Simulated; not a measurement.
# Cs6SbP: a trial structure relaxed, part 3 of 4

Aim: relax Cs6SbP from this start, ZrTiF6 type (Fm-3m, No. 225), and see where it ends.

DFT PBE, scalar-relativistic, plane waves, PAW. Earlier steps stand in the parts before.

## Step 4: The relaxation

Contents of input.yaml:

```yaml
crystal:
  lattice:
    - [0.0, 7.2544100897, 7.2544100897]
    - [7.2544100897, 0.0, 7.2544100897]
    - [7.2544100897, 7.2544100897, 0.0]
  atoms:
    - { symbol: Cs, position: [0.2596123051, 0.2596123051, 0.7403876949] }
    - { symbol: Cs, position: [0.7403876949, 0.7403876949, 0.2596123051] }
    - { symbol: Cs, position: [0.7403876949, 0.2596123051, 0.2596123051] }
    - { symbol: Cs, position: [0.2596123051, 0.7403876949, 0.7403876949] }
    - { symbol: Cs, position: [0.2596123051, 0.7403876949, 0.2596123051] }
    - { symbol: Cs, position: [0.7403876949, 0.2596123051, 0.7403876949] }
    - { symbol: Sb, position: [0.0, 0.0, 0.0] }
    - { symbol: P, position: [0.5, 0.5, 0.5] }
basis:
  ecutwfc: 420
kpoints:
  mp_grid: { grid: [6, 6, 6] }
hamiltonian:
  xc: pbe
scf:
  occupations: { method: gaussian, width: 0.1 }
output:
  forces: true
  stress: true
  eigenvalues: true
relax:
  adjacent_minimum: "off"
  f_tol: 0.01
  max_steps: 80
  cell: { stress_tol: 0.05 }
```

The run is started by

```
> dft run input.yaml --threads 1 --pin off --max-ram 2560MiB --backend cpu --events-out ev --progress --plain --runs-dir out
```

The program printed:

```text
Warning: RAYON_NUM_THREADS=1 ignored (pool sized by the plan → 1); use --threads N
[... 10 set-up lines as earlier in the session ...]
Crystal: 8 atoms, lattice volume = 763.548 Å³
Basis set: ecut = 420 eV, 15009 PW (Γ), exchange–correlation on 144×144×144 points (8 copies of the dense FFT grid, shifted against one another)
Bands: 45, of which v1, the nominal top of the filled ones, is band 37 counted from 1 (36 counted from 0)
[... 1 set-up line as earlier in the session ...]
Space group: Fm-3m (ITA 225), of the structure as read, at distance tolerance 9.1e-5 Å
k-points: 16 of 216
[... 10 set-up lines as earlier in the session ...]
SCF iter   1: F=—  HF=-41265.872016 eV  |F-HF|=—  |Δ(HF+E_count)|=         —  Δρ=1.56e-3  dr2=9.56e-2  ethr=1.77e-3  ⟨swp⟩=15.0  Hψ=3994  notcnv=0
preconditioner: auto → LDOS  [metal: Δε(μ)=0.031 eV  Ē_g=8.685 eV  σ=0.100 eV  W_gap=0.17  n_scr=64 (ndim 8)  ℏωp=9.7 eV  f_vac=0.365  D(μ)=8.95/eV (n_scr^D=50)  β→1.0]
SCF iter   2: F=—  HF=-41265.883833 eV  |F-HF|=—  |Δ(HF+E_count)|=   1.18e-2  Δρ=5.53e-4  dr2=1.37e-2  ethr=1.29e-4  ⟨swp⟩=2.2  Hψ=1043  notcnv=0  defer=26
SCF iter   3: F=—  HF=-41265.885899 eV  |F-HF|=—  |Δ(HF+E_count)|=   2.07e-3  Δρ=3.46e-4  dr2=3.79e-3  ethr=1.85e-5  ⟨swp⟩=2.2  Hψ=1291  notcnv=0  defer=26
SCF iter   4: F=—  HF=-41265.885756 eV  |F-HF|=—  |Δ(HF+E_count)|=   1.44e-4  Δρ=1.83e-4  dr2=2.96e-4  ethr=5.12e-6  ⟨swp⟩=2.1  Hψ=1294  notcnv=0  defer=26
SCF iter   5: F=—  HF=-41265.885626 eV  |F-HF|=—  |Δ(HF+E_count)|=   1.30e-4  Δρ=2.49e-5  dr2=1.84e-5  ethr=4.00e-7  ⟨swp⟩=2.8  Hψ=1325  notcnv=0  defer=26
SCF iter   6: F=—  HF=-41265.885535 eV  |F-HF|=—  |Δ(HF+E_count)|=   9.10e-5  Δρ=1.05e-5  dr2=6.00e-6  ethr=2.49e-8  ⟨swp⟩=2.9  Hψ=965  notcnv=0  defer=26
SCF iter   7: F=—  HF=-41265.885535 eV  |F-HF|=—  |Δ(HF+E_count)|=   1.25e-7  Δρ=3.22e-6  dr2=5.03e-7  ethr=8.10e-9  ⟨swp⟩=2.0  Hψ=795  notcnv=0  defer=26
SCF iter   8: F=-41265.885535 eV  HF=-41265.885535 eV  |F-HF|=9.63e-9  |Δ(HF+E_count)|=   1.08e-7  Δρ=1.04e-6  dr2=2.31e-8  ethr=1.35e-10  ⟨swp⟩=20.5  Hψ=4223  notcnv=0
SCF 1 converged in 8 iterations: F = -41265.885535 eV  dr2 = 2.31e-8
relax step   1: F+E_penalty+E_count = -41265.88553504 eV  Δ(F+E_penalty+E_count) = +0.000e0 eV  max|allowed force component| = 7.484e-3 eV/Å  Δτ_max = 0.0000 Å  P = +0.200 GPa  Ω = 763.548 Å³  (8 SCF iters, dr2 threshold 1.00e-7 eV, accepted)
Crystal: 8 atoms, lattice volume = 771.793 Å³
Basis set: ecut = 420 eV, 15089 PW (Γ), exchange–correlation on 144×144×144 points (8 copies of the dense FFT grid, shifted against one another)
[... 2 set-up lines as earlier in the session ...]
iter 1 solved again at ethr=4.26e-6 eV; its pass at ethr=3.10e-3 eV (dr2=3.15e-3 eV) is discarded
SCF iter   1: F=—  HF=-41265.894658 eV  |F-HF|=—  |Δ(HF+E_count)|=         —  Δρ=2.43e-4  dr2=3.01e-3  ethr=4.26e-6  ⟨swp⟩=2.8  Hψ=3574  notcnv=0
preconditioner: auto → LDOS  [metal: Δε(μ)=0.014 eV  Ē_g=8.722 eV  σ=0.100 eV  W_gap=0.08  n_scr=64 (ndim 8)  ℏωp=9.6 eV  f_vac=0.356  D(μ)=7.40/eV (n_scr^D=26)  β→1.0]
SCF iter   2: F=—  HF=-41265.894443 eV  |F-HF|=—  |Δ(HF+E_count)|=   2.15e-4  Δρ=1.04e-4  dr2=4.66e-4  ethr=4.07e-6  ⟨swp⟩=1.9  Hψ=773  notcnv=0
SCF iter   3: F=—  HF=-41265.894423 eV  |F-HF|=—  |Δ(HF+E_count)|=   1.95e-5  Δρ=9.29e-5  dr2=1.73e-4  ethr=6.30e-7  ⟨swp⟩=2.0  Hψ=1318  notcnv=0
SCF iter   4: F=—  HF=-41265.894393 eV  |F-HF|=—  |Δ(HF+E_count)|=   3.08e-5  Δρ=1.98e-5  dr2=2.21e-5  ethr=2.34e-7  ⟨swp⟩=2.2  Hψ=1312  notcnv=0
SCF iter   5: F=—  HF=-41265.894292 eV  |F-HF|=—  |Δ(HF+E_count)|=   1.01e-4  Δρ=6.35e-6  dr2=1.53e-6  ethr=2.99e-8  ⟨swp⟩=2.1  Hψ=824  notcnv=0
SCF iter   6: F=-41265.894292 eV  HF=-41265.894292 eV  |F-HF|=7.06e-10  |Δ(HF+E_count)|=   8.96e-8  Δρ=1.11e-6  dr2=2.05e-8  ethr=1.35e-10  ⟨swp⟩=8.8  Hψ=3804  notcnv=0
SCF 2 converged in 6 iterations: F = -41265.894292 eV  dr2 = 2.05e-8
relax step   2: F+E_penalty+E_count = -41265.89429189 eV  Δ(F+E_penalty+E_count) = -8.757e-3 eV  max|allowed force component| = 2.958e-3 eV/Å  Δτ_max = 0.0024 Å  P = +0.141 GPa  Ω = 771.793 Å³  energy of the carried Pulay correction = -8.365e-5 eV  (6 SCF iters, dr2 threshold 9.99e-8 eV, accepted)
Crystal: 8 atoms, lattice volume = 792.558 Å³
Basis set: ecut = 420 eV, 15473 PW (Γ), exchange–correlation on 144×144×144 points (8 copies of the dense FFT grid, shifted against one another)
iter 1 solved again at ethr=4.21e-5 eV; its pass at ethr=3.10e-3 eV (dr2=3.11e-2 eV) is discarded
SCF iter   1: F=—  HF=-41265.906254 eV  |F-HF|=—  |Δ(HF+E_count)|=         —  Δρ=7.81e-4  dr2=3.20e-2  ethr=4.21e-5  ⟨swp⟩=1.2  Hψ=3588  notcnv=0
preconditioner: auto → LDOS  [metal: Δε(μ)=0.002 eV  Ē_g=8.728 eV  σ=0.100 eV  W_gap=0.01  n_scr=64 (ndim 8)  ℏωp=9.5 eV  f_vac=0.363  D(μ)=7.35/eV (n_scr^D=26)  β→1.0]
SCF iter   2: F=—  HF=-41265.904059 eV  |F-HF|=—  |Δ(HF+E_count)|=   2.20e-3  Δρ=3.50e-4  dr2=6.68e-3  ethr=4.21e-5  ⟨swp⟩=1.6  Hψ=732  notcnv=0
SCF iter   3: F=—  HF=-41265.903547 eV  |F-HF|=—  |Δ(HF+E_count)|=   5.12e-4  Δρ=1.67e-4  dr2=9.36e-4  ethr=9.03e-6  ⟨swp⟩=2.0  Hψ=795  notcnv=0
SCF iter   4: F=—  HF=-41265.903441 eV  |F-HF|=—  |Δ(HF+E_count)|=   1.05e-4  Δρ=5.50e-5  dr2=4.18e-5  ethr=1.26e-6  ⟨swp⟩=2.1  Hψ=1320  notcnv=0
SCF iter   5: F=—  HF=-41265.903327 eV  |F-HF|=—  |Δ(HF+E_count)|=   1.15e-4  Δρ=1.22e-5  dr2=3.40e-6  ethr=5.65e-8  ⟨swp⟩=2.3  Hψ=1334  notcnv=0
SCF iter   6: F=—  HF=-41265.903328 eV  |F-HF|=—  |Δ(HF+E_count)|=   7.56e-7  Δρ=2.86e-6  dr2=1.58e-7  ethr=4.60e-9  ⟨swp⟩=2.7  Hψ=1362  notcnv=0
SCF iter   7: F=-41265.903328 eV  HF=-41265.903328 eV  |F-HF|=1.92e-8  |Δ(HF+E_count)|=   4.18e-8  Δρ=1.12e-6  dr2=2.89e-8  ethr=6.74e-11  ⟨swp⟩=11.8  Hψ=3725  notcnv=0
SCF 3 converged in 7 iterations: F = -41265.903328 eV  dr2 = 2.89e-8
relax step   3: F+E_penalty+E_count = -41265.90332763 eV  Δ(F+E_penalty+E_count) = -9.036e-3 eV  max|allowed force component| = 9.003e-3 eV/Å  Δτ_max = 0.0008 Å  P = +0.005 GPa  Ω = 792.558 Å³  energy of the carried Pulay correction = -2.904e-4 eV  (7 SCF iters, dr2 threshold 4.99e-8 eV, accepted)
Crystal: 8 atoms, lattice volume = 793.731 Å³
Basis set: ecut = 420 eV, 15593 PW (Γ), exchange–correlation on 144×144×144 points (8 copies of the dense FFT grid, shifted against one another)
iter 1 solved again at ethr=4.79e-6 eV; its pass at ethr=3.10e-3 eV (dr2=3.54e-3 eV) is discarded
SCF iter   1: F=—  HF=-41265.903609 eV  |F-HF|=—  |Δ(HF+E_count)|=         —  Δρ=2.92e-4  dr2=3.71e-3  ethr=4.79e-6  ⟨swp⟩=2.0  Hψ=3105  notcnv=0
preconditioner: auto → LDOS  [metal: Δε(μ)=0.007 eV  Ē_g=8.738 eV  σ=0.100 eV  W_gap=0.04  n_scr=64 (ndim 8)  ℏωp=9.5 eV  f_vac=0.359  D(μ)=6.92/eV (n_scr^D=26)  β→1.0]
SCF iter   2: F=—  HF=-41265.903351 eV  |F-HF|=—  |Δ(HF+E_count)|=   2.58e-4  Δρ=1.47e-4  dr2=1.25e-3  ethr=4.79e-6  ⟨swp⟩=1.2  Hψ=725  notcnv=0
SCF iter   3: F=—  HF=-41265.903225 eV  |F-HF|=—  |Δ(HF+E_count)|=   1.26e-4  Δρ=4.26e-5  dr2=3.92e-5  ethr=1.68e-6  ⟨swp⟩=2.0  Hψ=772  notcnv=0
SCF iter   4: F=—  HF=-41265.903220 eV  |F-HF|=—  |Δ(HF+E_count)|=   4.94e-6  Δρ=1.68e-5  dr2=6.17e-6  ethr=5.29e-8  ⟨swp⟩=3.0  Hψ=1297  notcnv=0
SCF iter   5: F=—  HF=-41265.903122 eV  |F-HF|=—  |Δ(HF+E_count)|=   9.77e-5  Δρ=5.70e-6  dr2=4.42e-7  ethr=8.34e-9  ⟨swp⟩=3.1  Hψ=1484  notcnv=0
SCF iter   6: F=—  HF=-41265.903123 eV  |F-HF|=—  |Δ(HF+E_count)|=   5.32e-8  Δρ=1.46e-6  dr2=2.84e-8  ethr=5.97e-10  ⟨swp⟩=2.1  Hψ=1325  notcnv=0
SCF iter   7: F=—  HF=-41265.903123 eV  |F-HF|=—  |Δ(HF+E_count)|=   6.13e-9  Δρ=4.17e-7  dr2=3.37e-9  ethr=3.84e-11  ⟨swp⟩=2.5  Hψ=1333  notcnv=0
SCF iter   8: F=—  HF=-41265.903123 eV  |F-HF|=—  |Δ(HF+E_count)|=  4.66e-10  Δρ=1.24e-7  dr2=2.62e-10  ethr=4.56e-12  ⟨swp⟩=2.5  Hψ=1330  notcnv=0
SCF iter   9: F=-41265.903123 eV  HF=-41265.903123 eV  |F-HF|=7.28e-12  |Δ(HF+E_count)|=  5.09e-11  Δρ=3.28e-8  dr2=1.56e-11  ethr=1.00e-12  ⟨swp⟩=9.1  Hψ=3306  notcnv=0
SCF 4 converged in 9 iterations: F = -41265.903123 eV  dr2 = 1.56e-11
relax step   4: F+E_penalty+E_count = -41265.90312255 eV  Δ(F+E_penalty+E_count) = +2.051e-4 eV  max|allowed force component| = 1.539e-2 eV/Å  Δτ_max = 0.0108 Å  P = +0.000 GPa  Ω = 793.731 Å³  energy of the carried Pulay correction = -3.019e-4 eV  (9 SCF iters, rejected (line search))
Crystal: 8 atoms, lattice volume = 793.475 Å³
iter 1 solved again at ethr=2.20e-6 eV; its pass at ethr=3.10e-3 eV (dr2=1.63e-3 eV) is discarded
SCF iter   1: F=—  HF=-41265.903723 eV  |F-HF|=—  |Δ(HF+E_count)|=         —  Δρ=1.98e-4  dr2=1.73e-3  ethr=2.20e-6  ⟨swp⟩=2.0  Hψ=3069  notcnv=0
preconditioner: auto → LDOS  [metal: Δε(μ)=0.005 eV  Ē_g=8.733 eV  σ=0.100 eV  W_gap=0.03  n_scr=64 (ndim 8)  ℏωp=9.5 eV  f_vac=0.358  D(μ)=7.04/eV (n_scr^D=26)  β→1.0]
SCF iter   2: F=—  HF=-41265.903603 eV  |F-HF|=—  |Δ(HF+E_count)|=   1.20e-4  Δρ=9.90e-5  dr2=5.72e-4  ethr=2.20e-6  ⟨swp⟩=1.2  Hψ=727  notcnv=0
SCF iter   3: F=—  HF=-41265.903538 eV  |F-HF|=—  |Δ(HF+E_count)|=   6.45e-5  Δρ=2.79e-5  dr2=2.12e-5  ethr=7.72e-7  ⟨swp⟩=1.9  Hψ=760  notcnv=0
SCF iter   4: F=—  HF=-41265.903538 eV  |F-HF|=—  |Δ(HF+E_count)|=   6.17e-7  Δρ=1.24e-5  dr2=3.22e-6  ethr=2.87e-8  ⟨swp⟩=3.4  Hψ=1364  notcnv=0
SCF iter   5: F=—  HF=-41265.903441 eV  |F-HF|=—  |Δ(HF+E_count)|=   9.63e-5  Δρ=4.02e-6  dr2=2.89e-7  ethr=4.35e-9  ⟨swp⟩=2.0  Hψ=1318  notcnv=0
SCF iter   6: F=—  HF=-41265.903441 eV  |F-HF|=—  |Δ(HF+E_count)|=   1.68e-8  Δρ=8.64e-7  dr2=1.35e-8  ethr=3.90e-10  ⟨swp⟩=2.2  Hψ=1331  notcnv=0
SCF iter   7: F=—  HF=-41265.903441 eV  |F-HF|=—  |Δ(HF+E_count)|=   3.16e-9  Δρ=2.19e-7  dr2=1.14e-9  ethr=1.83e-11  ⟨swp⟩=2.1  Hψ=1326  notcnv=0
SCF iter   8: F=—  HF=-41265.903441 eV  |F-HF|=—  |Δ(HF+E_count)|=  3.13e-10  Δρ=8.00e-8  dr2=1.14e-10  ethr=1.54e-12  ⟨swp⟩=2.6  Hψ=1342  notcnv=0
SCF iter   9: F=-41265.903441 eV  HF=-41265.903441 eV  |F-HF|=1.46e-11  |Δ(HF+E_count)|=  2.18e-11  Δρ=1.47e-8  dr2=3.78e-12  ethr=1.00e-12  ⟨swp⟩=7.2  Hψ=3018  notcnv=0
SCF 5 converged in 9 iterations: F = -41265.903441 eV  dr2 = 3.78e-12
relax step   5: F+E_penalty+E_count = -41265.90344147 eV  Δ(F+E_penalty+E_count) = -1.138e-4 eV  max|allowed force component| = 4.789e-5 eV/Å  Δτ_max = 0.0040 Å  P = -0.000 GPa  Ω = 793.475 Å³  energy of the carried Pulay correction = -2.994e-4 eV  (9 SCF iters, accepted)
Initial wavefunctions: pseudopotential atomic-orbital guess (no wavefunctions were taken with the density)
iter 1 solved again at ethr=4.16e-7 eV; its pass at ethr=3.10e-3 eV (dr2=3.08e-4 eV) is discarded
SCF iter   1: F=—  HF=-41265.903843 eV  |F-HF|=—  |Δ(HF+E_count)|=         —  Δρ=8.00e-6  dr2=6.33e-8  ethr=4.16e-7  ⟨swp⟩=5.1  Hψ=6158  notcnv=0
eigensolver tolerance schedule: the retry pair's looser diagonalisation over-reported the residual by 4862.32 of it (diagonalisation noise at 1.88 of the residual, at the tolerance the schedule requests for it); recorded, not acted on — ethr = c·dr2/N_el stays at c = 1.0e-1
preconditioner: auto → LDOS  [metal: Δε(μ)=0.003 eV  Ē_g=8.737 eV  σ=0.100 eV  W_gap=0.02  n_scr=64 (ndim 8)  ℏωp=9.5 eV  f_vac=0.358  D(μ)=6.99/eV (n_scr^D=26)  β→1.0]
SCF iter   2: F=—  HF=-41265.903746 eV  |F-HF|=—  |Δ(HF+E_count)|=   9.62e-5  Δρ=1.29e-6  dr2=1.35e-8  ethr=8.55e-11  ⟨swp⟩=5.1  Hψ=1913  notcnv=0
SCF iter   3: F=—  HF=-41265.903746 eV  |F-HF|=—  |Δ(HF+E_count)|=   2.12e-9  Δρ=3.59e-7  dr2=2.62e-9  ethr=1.82e-11  ⟨swp⟩=2.0  Hψ=1326  notcnv=0
SCF iter   4: F=—  HF=-41265.903746 eV  |F-HF|=—  |Δ(HF+E_count)|=  6.11e-10  Δρ=1.43e-7  dr2=3.97e-10  ethr=3.54e-12  ⟨swp⟩=2.0  Hψ=1326  notcnv=0
SCF iter   5: F=—  HF=-41265.903746 eV  |F-HF|=—  |Δ(HF+E_count)|=  1.46e-11  Δρ=5.63e-8  dr2=9.90e-11  ethr=1.00e-12  ⟨swp⟩=14.4  Hψ=3794  notcnv=0
SCF iter   6: F=-41265.903746 eV  HF=-41265.903746 eV  |F-HF|=2.91e-11  |Δ(HF+E_count)|=  7.28e-12  Δρ=1.92e-8  dr2=1.89e-11  ethr=1.00e-12  ⟨swp⟩=5.0  Hψ=2126  notcnv=0
SCF 6 converged in 6 iterations: F = -41265.903746 eV  dr2 = 1.89e-11
relax step   6: F+E_penalty+E_count = -41265.90374648 eV  Δ(F+E_penalty+E_count) = -3.050e-4 eV  max|allowed force component| = 3.287e-5 eV/Å  Δτ_max = 0.0000 Å  P = +0.000 GPa  Ω = 793.475 Å³  stress off target by 1.13e-4 GPa  SCF on the basis re-selected at this cell (its energy is not comparable with the rows above)  (6 SCF iters)
basis re-selected at this cell: Δ(F+E_penalty+E_count) = -3.050e-4 eV, ΔP = +0.000 GPa vs the last step (what re-selecting the basis moved, of the pressure what is left beyond the Pulay correction that the steps carried, after the strain that the cell walked since its last selection, with what the two solves' SCF thresholds leave and, on support functions, any second-order correction that the steps lacked; it is no measure of the basis error at this ecutwfc). This SCF's stress stands 1.13e-4 GPa from its target on what of the cell is left free (relax.cell.stress_tol is 5.00e-2 GPa) and its largest allowed force component is 3.29e-5 eV/Å (relax.f_tol is 1.00e-2 eV/Å): within both
SCF converged after 6 iterations
Free energy (F): -41265.903746 eV
Harris-Foulkes:  -41265.903746 eV  (|F-HF|=2.91e-11)
Internal energy: -41265.868773 eV  (E = F + TS)
E sigma→0 (E₀):  -41265.886260 eV
Entropy (-TS):   -0.034973 eV (-4.372 meV/atom)
Fermi energy:    2.013202 eV
--- Per-component energies (eV) ---
  E_band       = -794.075741
  E_kinetic    = 1125.794168
  E_local      = -6007.938333  (includes V_loc(G=0)·N_el)
  E_nonlocal   = 576.991232
  E_hartree    = 2524.384181
  E_xc         = -1241.574528
  E_vxc        = -910.055973  (∫ρ·V_xc dr)
  E_paw        = -35545.540500  (= ΣΔE_a)
  E_vpaw       = -627.635287  (= ΣTr[D̂ρ^β])
  E_aug_tail   = -0.000007  (compensation charges beyond the density's cutoff)
  E_ewald      = -2697.984987
  E_smearing   = -0.034973  (= −TS)
  E_closure    = -0.000000  (closes the sum)
  Σ components = -41265.903746   (vs F -41265.903746, Δ=0.00e0)
--- Forces (eV/Å), atoms counted from 1 ---
  atom   1  Cs    -0.00000000    -0.00000000    -0.00003287
  atom   2  Cs     0.00000000     0.00000000     0.00003287
  atom   3  Cs    -0.00003287    -0.00000000    -0.00000000
  atom   4  Cs     0.00003287     0.00000000     0.00000000
  atom   5  Cs    -0.00000000    -0.00003287    -0.00000000
  atom   6  Cs     0.00000000     0.00003287     0.00000000
  atom   7  Sb     0.00000000    -0.00000000     0.00000000
  atom   8  P     -0.00000000     0.00000000    -0.00000000
  max |Σ_I F_I| component: 1.49e-19 eV/Å
--- Stress (GPa, compression-positive) ---
        0.000113      -0.000000      -0.000000
       -0.000000       0.000113       0.000000
       -0.000000      -0.000000       0.000113
  P = ⅓ Tr σ = 0.0001 GPa (0.001 kbar)
--- Band table (eV; the first three rows and the last of 16) ---
  k-point 0: bands = ["-25.4118", "-25.4118", "-25.4043", "-25.4043", "-25.4043", "-21.0205", "-21.0102", "-21.0102", "-21.0102", "-21.0051", "-21.0051", "-8.0867", "-8.0358", "-8.0358", "-8.0358", "-8.0017", "-8.0017", "-8.0017", "-7.9515", "-7.9515", "-7.9515", "-7.8980", "-7.8980", "-7.8980", "-7.6487", "-7.6487", "-7.6487", "-7.5739", "-7.5739", "-5.7551", "-5.1089", "1.0335", "1.0335", "1.0335", "1.4599", "2.0397", "2.0397", "2.0397", "2.8011", "3.3047", "3.3047", "3.6444", "3.6444", "3.6444", "3.9639"]
  k-point 1: bands = ["-25.4118", "-25.4118", "-25.4043", "-25.4043", "-25.4043", "-21.0199", "-21.0107", "-21.0099", "-21.0099", "-21.0054", "-21.0054", "-8.0677", "-8.0321", "-8.0314", "-8.0314", "-8.0040", "-7.9969", "-7.9969", "-7.9542", "-7.9542", "-7.9484", "-7.9024", "-7.9024", "-7.9011", "-7.6804", "-7.6456", "-7.6456", "-7.5801", "-7.5801", "-5.7140", "-5.1411", "1.0773", "1.0890", "1.0890", "1.4802", "1.9515", "1.9515", "2.0395", "2.7883", "3.3304", "3.3304", "3.4729", "3.5881", "3.5881", "3.9165"]
  k-point 2: bands = ["-25.4118", "-25.4118", "-25.4043", "-25.4043", "-25.4043", "-21.0187", "-21.0120", "-21.0092", "-21.0092", "-21.0060", "-21.0060", "-8.0364", "-8.0203", "-8.0203", "-8.0099", "-8.0034", "-7.9896", "-7.9896", "-7.9568", "-7.9568", "-7.9406", "-7.9142", "-7.9142", "-7.9090", "-7.7562", "-7.6365", "-7.6365", "-7.5952", "-7.5952", "-5.6151", "-5.2231", "1.1941", "1.2458", "1.2458", "1.4741", "1.7358", "1.7358", "2.1133", "2.6437", "3.3479", "3.3731", "3.3731", "3.5036", "3.5036", "3.7325"]
  k-point 15: bands = ["-25.4118", "-25.4118", "-25.4043", "-25.4043", "-25.4043", "-21.0169", "-21.0110", "-21.0102", "-21.0102", "-21.0072", "-21.0056", "-8.0284", "-8.0086", "-7.9899", "-7.9846", "-7.9822", "-7.9809", "-7.9754", "-7.9625", "-7.9589", "-7.9487", "-7.9406", "-7.9250", "-7.9057", "-7.7759", "-7.6673", "-7.6615", "-7.6231", "-7.5856", "-5.5467", "-5.2677", "1.1053", "1.1223", "1.2610", "1.6560", "1.8533", "1.9057", "2.5267", "2.5332", "2.6608", "2.8751", "3.3671", "3.6964", "3.9421", "4.0124"]
--- Relaxed structure (5 steps of the walk, 4 accepted, 1 SCFs on fresh bases) ---
  F+E_penalty+E_count = -41265.90374648 eV   max|allowed force component| = 3.287e-5 eV/Å   (the final SCF, on the basis selected at the relaxed cell)
  cell:  # Å, volume = 793.4750 Å³
    - [-1.353458196237894e-35, 7.347976265340867, 7.347976265340867]
    - [7.347976265340867, -3.5986064982325106e-34, 7.347976265340867]
    - [7.347976265340867, 7.347976265340867, -1.0477358742641556e-33]
  atoms:
    - { symbol: Cs, position: [0.26000209891378995, 0.26000209891378995, 0.7399979010862103] }
    - { symbol: Cs, position: [0.7399979010862103, 0.7399979010862103, 0.2600020989137899] }
    - { symbol: Cs, position: [0.7399979010862103, 0.26000209891378995, 0.26000209891379] }
    - { symbol: Cs, position: [0.2600020989137899, 0.7399979010862103, 0.7399979010862102] }
    - { symbol: Cs, position: [0.26000209891378995, 0.7399979010862103, 0.26000209891379] }
    - { symbol: Cs, position: [0.7399979010862103, 0.2600020989137899, 0.7399979010862102] }
    - { symbol: Sb, position: [2.7088576649672307e-20, 2.8022665499664506e-21, -2.8022665499661166e-21] }
    - { symbol: P, position: [0.5000000000000001, 0.5000000000000001, 0.5000000000000001] }
```

It took 6.2 min on 1 thread of Arm Neoverse V1, shared host; peak memory 1.1 GiB.

Step by step:

```
step  energy from step 1 (eV/cell)  largest force component (eV/Å)  pressure (GPa)  volume (Å³)
   1                        0.0000                          0.0075            0.20       763.55
   2                       -0.0088                          0.0030            0.14       771.79
   3                       -0.0178                          0.0090            0.00       792.56
   4                       -0.0176                          0.0154            0.00       793.73
   5                       -0.0179                          0.0000            0.00       793.47
   6                       -0.0182                          0.0000            0.00       793.47
```

Step 1 is the start. Step 6 repeats the geometry before it on a plane-wave basis chosen anew for that cell, so its energy need not be comparable with the rows above. Step 4 was tried and not accepted.

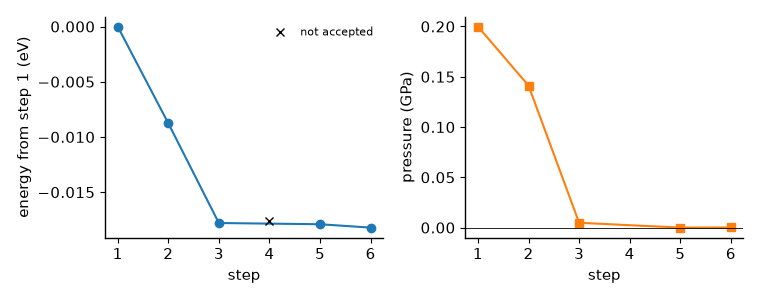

Energy and pressure along the relaxation.

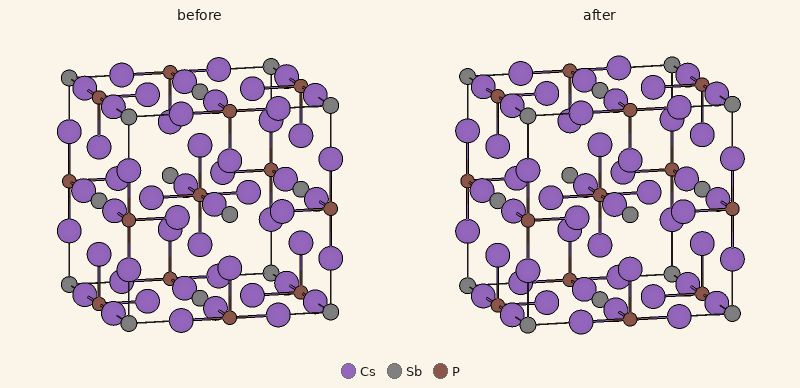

The structure before (left) and after (right) the relaxation, drawn at the same scale.

Lengths and angles in the start's conventional setting:

|  | before | after | change |
| --- | --- | --- | --- |
| a (Å) | 14.509 | 14.696 | +1.3 % |
| b (Å) | 14.509 | 14.696 | +1.3 % |
| c (Å) | 14.509 | 14.696 | +1.3 % |
| volume (Å³/atom) | 95.44 | 99.18 | +3.9 % |
| shortest distance (Å) | 3.488 | 3.527 | +1.1 % |
| space group (0.01 Å) | Fm-3m | Fm-3m | same |

The run keeps the 48 symmetry operations of the start, so it could not have lowered the symmetry.

(Part 3 of 4 ends here.)
